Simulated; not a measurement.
**CH$_{3}$AlClF (SMILES [CH3][Al]([F])[Cl]): density, localisation and related maps**

The calculation's input:

```
crystal:
  periodic: [false, false, false]
  atoms:
    - {symbol: C, position_ang: [0.591003, 0.038387, -1.199289]}
    - {symbol: Al, position_ang: [1.610636, 0.070601, -2.853517]}
    - {symbol: Cl, position_ang: [3.136325, 1.477876, -3.241018]}
    - {symbol: F, position_ang: [1.319376, -1.029071, -4.056923]}
    - {symbol: H, position_ang: [0.904604, 0.829247, -0.511016]}
    - {symbol: H, position_ang: [0.710311, -0.926881, -0.692607]}
    - {symbol: H, position_ang: [-0.478920, 0.164234, -1.404562]}
basis:
  gaussian:
    orbitals: def2-TZVPD
hamiltonian:
  xc: pbe0
output: {forces: true, orbitals: {seedname: orbitals}}
```

Launched as:

```sh
dft run input.yaml --threads 1 --pin off --max-ram 2610MiB --events-out events.jsonl --progress --plain --runs-dir runs
```

Geometry: B3LYP/6-31G*.

Computed with isolated molecule in a Gaussian basis; Kohn-Sham density functional theory, functional PBE0.

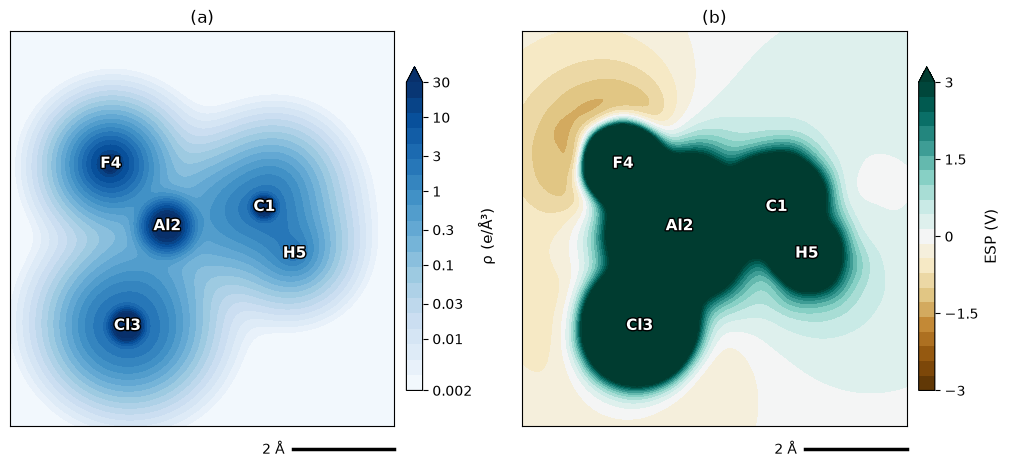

Figure 1. (a) electron density; (b) molecular electrostatic potential on the plane of atoms Al2, C1 and H5.

Question: What do the fields say about this system?

Answer: The section cuts through C, Al, Cl, F and H sites. Al–F (1.66 Å): ρ at the midpoint is about 0.9 e/Å³. C–Al (1.94 Å): the density is about 0.74 e/Å³ at the midpoint. Al–Cl (2.11 Å): ρ at the midpoint is about 0.72 e/Å³. C–H (1.09 Å): ρ at the midpoint is about 1.9 e/Å³. In this plane, outside the dense part of the molecule, the potential is most negative (−1.4 V) near F4.

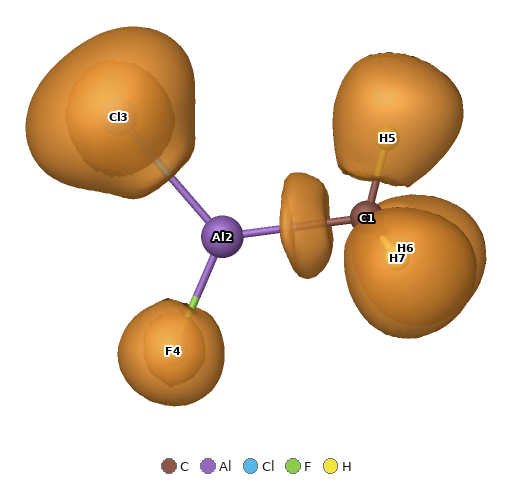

Figure 2. Isosurface of the electron localisation function at 0.8 (orange), seen across its widest extent. Core shells and regions of very low density are left out.

Question: What do the ELF domains correspond to?

Answer: At this value the surface marks out one region between bonded Al–C atoms (shared pairs), three regions around hydrogen nuclei, one region on Cl in which the atom's valence shell and bonds are merged and one region wrapped around F (its valence shell). Profiles from the grid: Al–F (1.66 Å): the ELF peaks at about 0.85 in the valence shell of F, 0.6 Å from its nucleus, and is about 0.30 at the midpoint. C–Al (1.94 Å): the ELF peaks at about 0.95 between the atoms (a polar covalent bond).

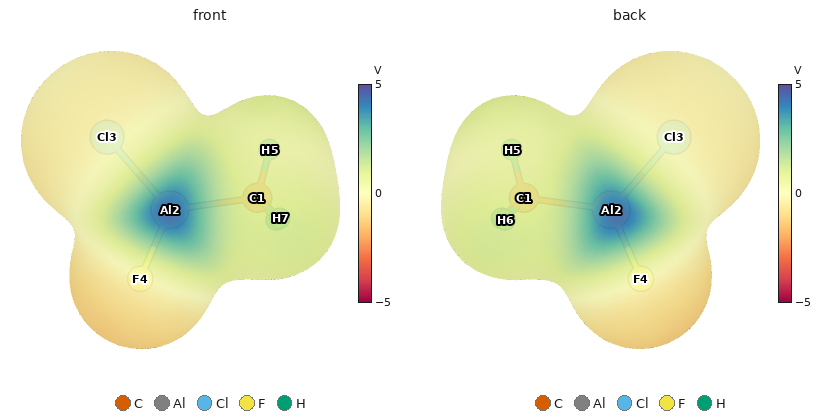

Figure 3. The molecular electrostatic potential painted on the density surface at 0.002 e/bohr³, seen from the front and from behind; red is negative and blue positive.

Question: Describe the electrostatic potential map.

Answer: The most negative region (about −1.2 V, or −28 kcal/mol for a unit charge) lies over F4, the most positive (about +4.2 V, or +97 kcal/mol for a unit charge) over Al2.

Question: What dipole moment does the calculation give?

Answer: Its dipole moment is 2.28 D.

The run behind this (7 atoms in its input) took 18 s of wall time on one thread of Intel Xeon at 2.5 GHz (Skylake/Cascade Lake). The host was shared, and the program was a development build.
